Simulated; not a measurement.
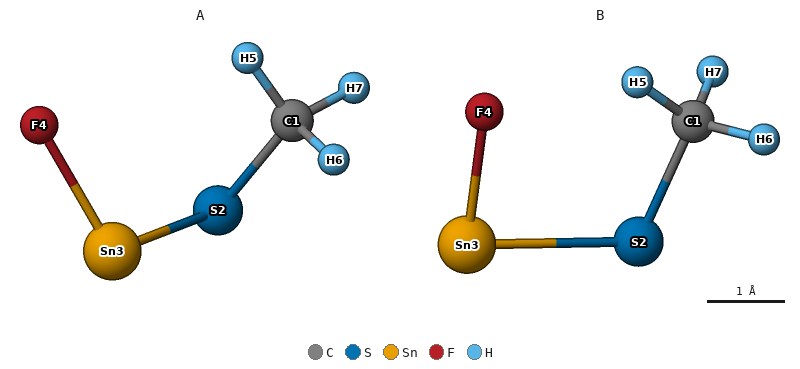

Two geometries of CH₃FSSn, drawn at one scale. One is the start of a relaxation, the other its converged end. A ball-and-stick model, seen at a tilt.

Method: RKS PBE/def2-SVP. Set-up: no spin polarisation; force threshold 0.015 eV/Å; at most 40 steps.

### Which geometry has the lower energy?

Structure B is the relaxed one. The run was meant to prepare an end point of a later path (torsion) calculation, from a guessed geometry; whether the relaxed structure still is that end point isn't judged here. Over 10 geometry steps the energy falls by 68.2 kJ/mol. The largest force component goes from 2.1 to 0.0095 eV/Å. The largest move after the best rigid fit is that of Sn3, 0.76 Å. By element the largest moves are Sn 0.76 Å, F 0.63 Å, S 0.63 Å, H 0.59 Å, C 0.14 Å. Some distances before and after: C1–S2 1.764 → 1.837 Å, C1–H6 1.174 → 1.107 Å, S2–Sn3 2.413 → 2.472 Å, C1–H5 1.091 → 1.108 Å. Bond angles that change, for instance: S2–Sn3–F4 110.2° → 95.1°, C1–S2–Sn3 93.4° → 102.5°, H5–C1–H6 105.6° → 110.0°. Among other motions, groups turn about C1–S2 by about 60°, S2–Sn3 by about 60°. The run took 35 s on 1 thread of Intel(R) Xeon(R) Platinum 8259CL CPU @ 2.50GHz (Skylake/Cascade Lake) (shared host), peak memory 0.16 GiB.
